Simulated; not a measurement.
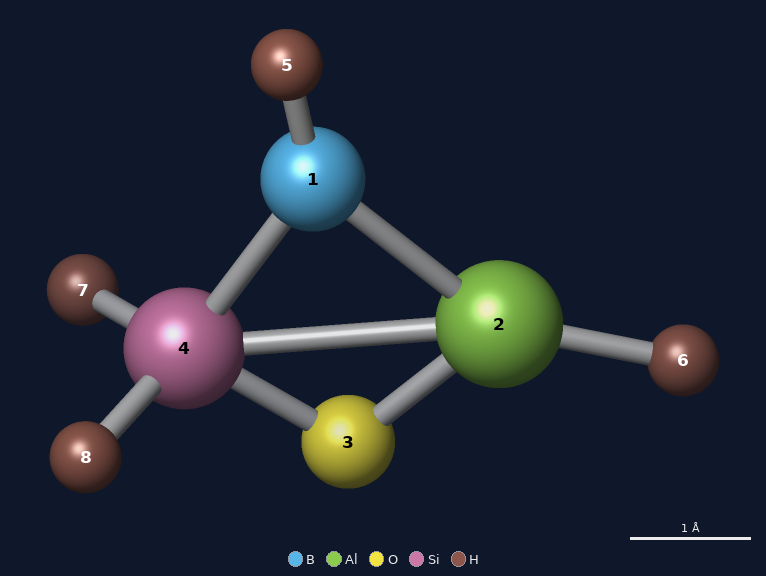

The view is orthographic, and the bar gives the scale. The geometry was computed by an optimisation with PBE0-D4/def2-TZVP. No frequency run is at hand to confirm it as a minimum.

Give an XYZ file in the frame of the picture: x to the right, y up, z towards the viewer, origin at the mean of the atomic positions.

```xyz
8
AlBH4OSi
B    0.02   1.08   0.76
Al   1.57  -0.13  -0.11
O    0.32  -1.11  -0.79
Si  -1.05  -0.34  -0.22
H   -0.20   2.03   1.44
H    3.11  -0.44  -0.35
H   -1.90   0.15  -1.35
H   -1.88  -1.24   0.63
```

The PBE0-D4/def2-TZVP relaxation behind this (8 atoms in its input) took 51 s of wall time on 2 threads of Arm Neoverse V2. The host was shared, so the time is rough. The program was a development build.
